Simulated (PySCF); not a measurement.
The calculation's input:

```
{"job": {"kind": "nmr", "xc": "PBE0", "basis": "pcSseg-1"}, "charge": 0, "multiplicity": 1}
O     -3.378375     1.021242     0.535141
C     -2.533426     0.279695     0.101145
C     -2.135754    -1.001066     0.798690
C     -0.673559    -0.933218     1.246862
P      0.445352    -0.838956    -0.241769
C      1.957156    -0.173245     0.588266
Si     3.314066     0.337920    -0.648680
C     -0.275746     0.753318    -0.877353
C     -1.767893     0.572005    -1.169659
H     -2.790253    -1.151831     1.660536
H     -2.263315    -1.837002     0.105734
H     -0.422484    -1.833431     1.815132
H     -0.516663    -0.065976     1.896612
H      2.337273    -0.977247     1.222865
H      1.681869     0.659718     1.239172
H      2.867520     1.489780    -1.436279
H      4.498024     0.712466     0.128296
H      3.607538    -0.789563    -1.531692
H      0.244064     1.027355    -1.798941
H     -0.126453     1.555205    -0.147120
H     -1.901823    -0.263892    -1.861291
H     -2.177524     1.476107    -1.626518
```

Launched as:

```sh
OMP_NUM_THREADS=1 python probes_run.py task.json out
```

Geometry: GFN2-xTB.

All numbers below come from PBE0/pcSseg-1, SCF density, gas phase, non-relativistic in PySCF.

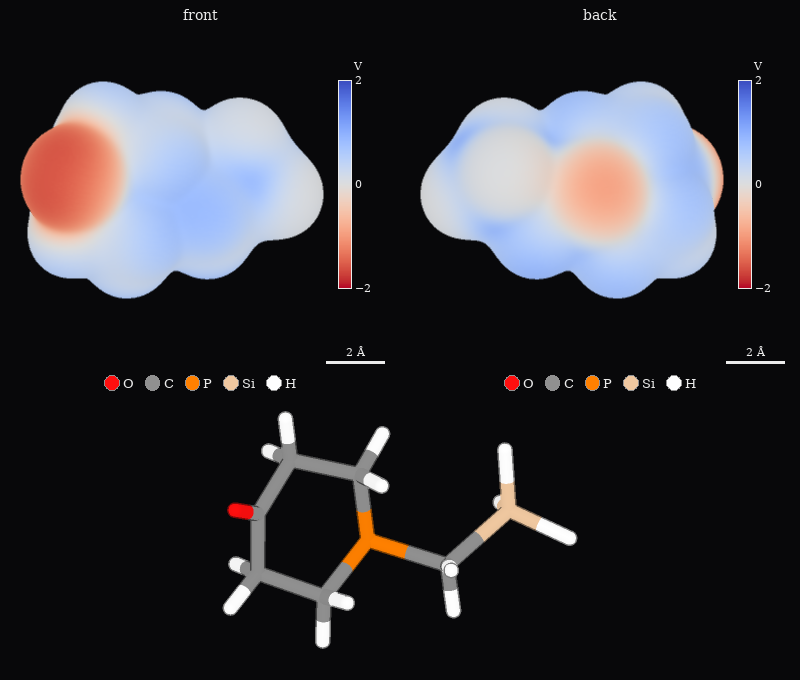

C6H13OPSi (SMILES O=C1CCP(C[SiH3])CC1). The molecular electrostatic potential painted on the density surface at 0.001 e/bohr³, seen from the front and from behind; red is negative and blue positive. The bare structure is drawn below in the same view.

Where is the surface potential most negative and most positive?

Answer. The most negative region (about −1.6 V) lies over O1, the most positive (about +0.8 V) over the H and Si atoms. O1 is a likely acceptor of a hydrogen bond.

Timing: the PBE0/pcSseg-1 NMR shielding run behind this (22 atoms in its input) took 2.9 min of wall time on one thread (processor not recorded).
